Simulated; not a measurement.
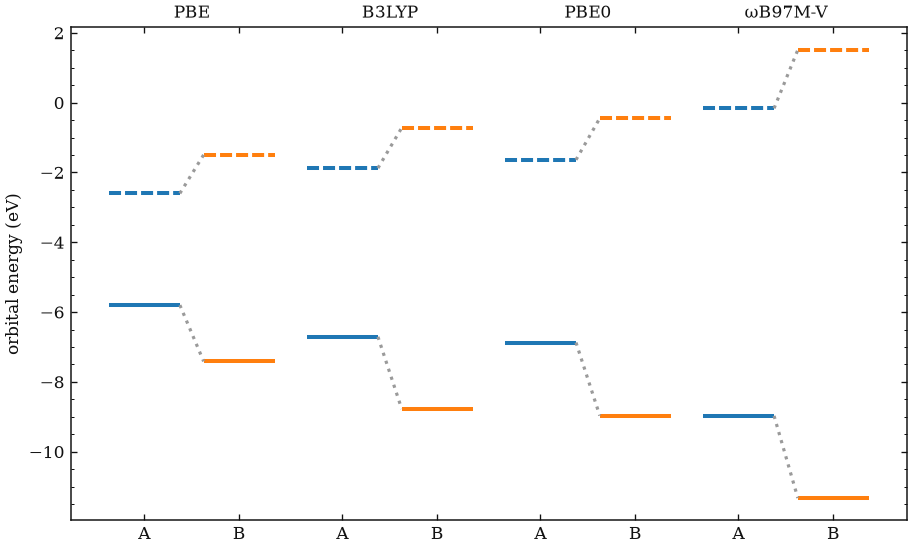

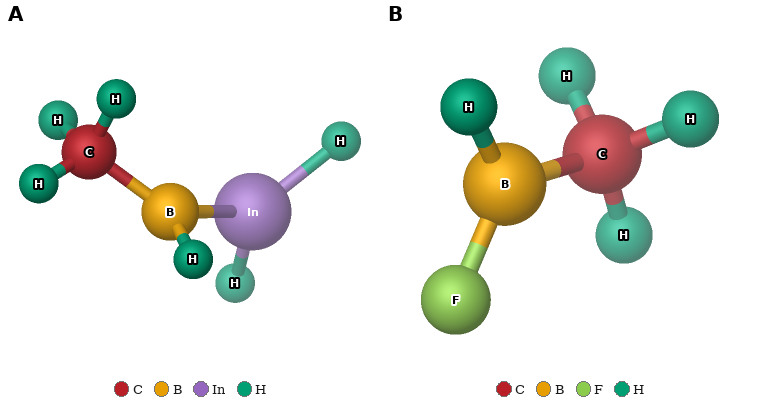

One change: A, CH₆BIn (SMILES C[BH][InH2]), becomes B, CH₄BF (SMILES CBF). InH₂ on B is replaced by F. HOMO (solid) and LUMO (dashed) computed in def2-TZVPP at PBE0-D4/def2-TZVP geometries, both minima by their frequencies, gas phase. Empty levels above zero depend strongly on the basis.

What does the change do to HOMO and LUMO?

PBE: the HOMO falls by 1.61 eV, the LUMO rises by 1.11 eV, and the separation goes from 3.20 to 5.92 eV. B3LYP: the HOMO falls by 2.07 eV, the LUMO rises by 1.16 eV, and the separation goes from 4.83 to 8.06 eV. PBE0: the HOMO falls by 2.09 eV, the LUMO rises by 1.19 eV, and the separation goes from 5.24 to 8.52 eV. ωB97M-V: the HOMO falls by 2.35 eV, the LUMO rises by 1.67 eV, and the separation goes from 8.81 to 12.84 eV.

Do the functionals agree on the effect?

They agree on the direction for both levels; the HOMO shift lies between −2.35 and −1.61 eV and the LUMO shift between 1.11 and 1.67 eV, while the separations themselves differ by up to 6.9 eV between functionals.

Note: core potentials past krypton; spin-orbit coupling is left out, and with In it can shift these values.
